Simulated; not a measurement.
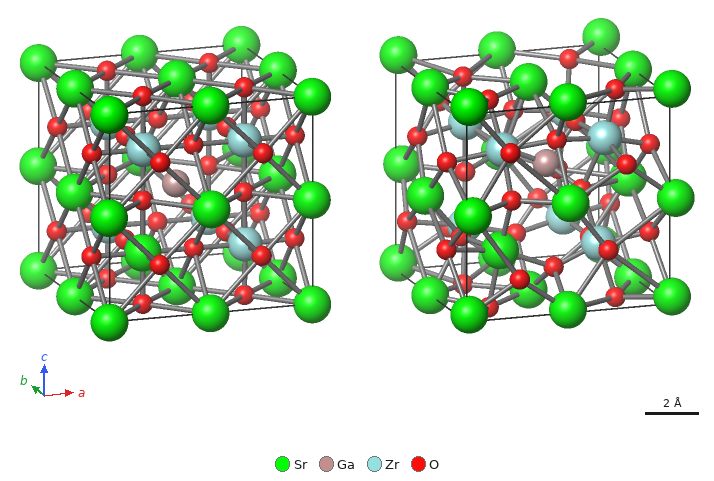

Two geometries of a defect cell of composition Sr8GaZr7O24, drawn at one scale. One is the start of a relaxation, the other its converged end. The picture is a ball-and-stick view of the cell of the calculation, seen slightly off an axis.

Theory: DFT, PBEsol, PAW, plane waves. Set-up: plane-wave cutoff 420 eV; k-point mesh 1 × 1 × 1; mesh shifted by (0.25, 0.25, 0.25); collinear spin; atoms relaxed in a fixed cell; force threshold 0.03 eV/Å; at most 80 steps.

Which one is relaxed?

The right one is the relaxed one. After 31 geometry steps the energy has fallen by 9.964 eV per cell of the calculation. The largest force component goes from 3.8 to 0.015 eV/Å. The atom that moves furthest is an O atom (1.06 Å along [3 0 −2]). By element the largest moves are O 1.06 Å, Ga 0.94 Å, Sr 0.33 Å, Zr 0.17 Å. The cell stays as it was. Near-neighbour distances that change, for instance: O–Sr 2.899 → 4.009 Å, Ga–O 2.913 → 1.863 Å, Ga–O 2.926 → 1.898 Å, O–Sr 2.888 → 3.909 Å. New bonds form: Ga–O (2.91 → 1.86 Å), Ga–O (2.91 → 1.92 Å), Ga–O (2.93 → 1.90 Å), Ga–O (2.93 → 1.97 Å). Bonds break: O–Sr (2.89 → 3.91 Å), O–Sr (2.90 → 4.01 Å), O–Sr (2.92 → 3.91 Å). Bond angles that change, for instance: Zr–O–Zr 178.6° → 129.4°, Sr–O–Zr 178.9° → 135.3°, Zr–O–Zr 178.2° → 136.4°. Cost: 2.9 min on 8 threads of Intel(R) Xeon(R) 6975P-C, peak memory 1.7 GiB.

Limits of the set-up: the periodic images lie only 8.3 Å apart, so the values are limited by the cell's size.
